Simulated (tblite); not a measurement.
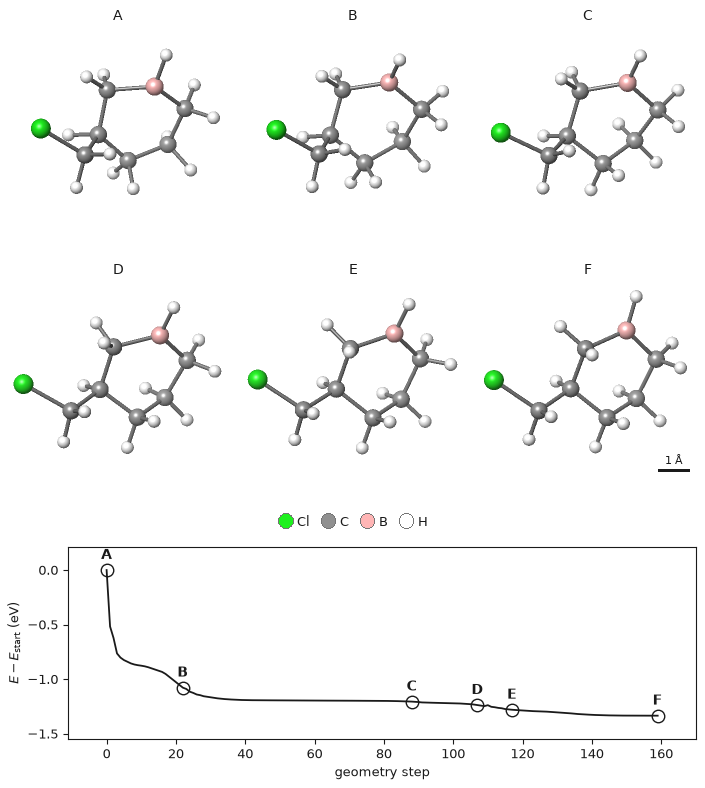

Frames of a relaxation of C6H12BCl, marked on the history of the run. A ball-and-stick model, seen at a tilt.

The calculation used tblite, GFN2-xTB geometry optimisation, gas phase. 

Question: Describe the path.

Answer: The energy falls by 1.334 eV in 159 geometry steps. An H atom moves most after the best rigid fit: 1.59 Å. Largest moves by element: H 1.59 Å, Cl 0.94 Å, C 0.65 Å, B 0.61 Å. Some distances before and after: C–C 1.450 → 1.532 Å, C–C 1.485 → 1.532 Å, C–H 1.142 → 1.095 Å, C–H 1.119 → 1.093 Å. Among the angles between lasting bonds that change: C–C–C 121.3° → 110.7°, C–C–C 120.1° → 110.7°, C–C–B 107.2° → 115.4°. Among other motions, torsion angles change about C–C by about 85°, C–C by about 65°, C–C by about 40°. From step 0 to 22: H atoms move most (0.52 Å), energy −1.077 eV. From step 22 to 88: the Cl atom moves most (0.52 Å), energy −0.128 eV. From step 88 to 107: an H atom moves most (0.75 Å), energy −0.032 eV. From step 107 to 117: H atoms move most (0.49 Å), energy −0.043 eV. From step 117 to 159: an H atom moves most (0.54 Å), energy −0.054 eV.

The GFN2-xTB geometry optimisation behind this (20 atoms in its input) took 4.5 s of wall time on one thread of Intel Xeon at 2.5 GHz, with a peak memory of 0.18 GiB. The host was shared, so the time is rough.
